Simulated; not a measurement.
# States layer by layer in Na/Ta(110)

The density of states of Na/Ta(110), projected onto the atoms of each layer (PBE, 6 × 6 k-points in the plane). Symbols along the top name the layers, the dashed line is the Fermi level. The brightest or darkest 1 % of values share one colour.

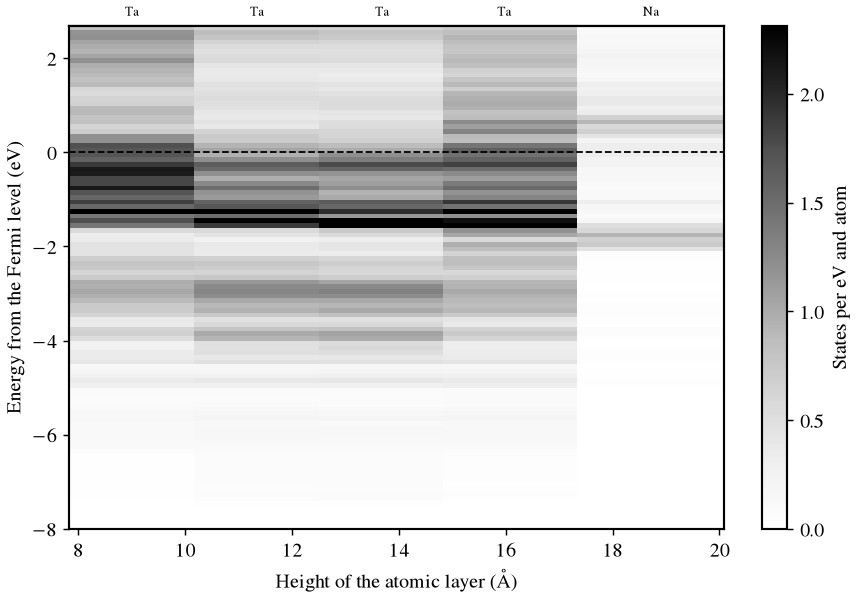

The filled Na states in this window gather around −1.7 eV: 67 % of them lie within 0.75 eV of it. Within 1 eV of the Fermi level the Ta layer at 9.0 Å has the most states, 1.45 per eV and atom, and the Na layer at 18.7 Å the fewest, 0.32. There is one Na atom to 15.5 Å² of surface. Na sits on the upper face alone. The lower face is bare. Only some of the empty bands were computed, so the map stops below the last of them and may lack states near its top. Spin–orbit coupling is left out.

Run time: 5.4 min on 4 threads of Arm Neoverse V1, shared host (relaxation of atoms and DOS, PBE, NaTa8, 18 atoms, k-mesh 6×6×1, cutoff 420 eV).
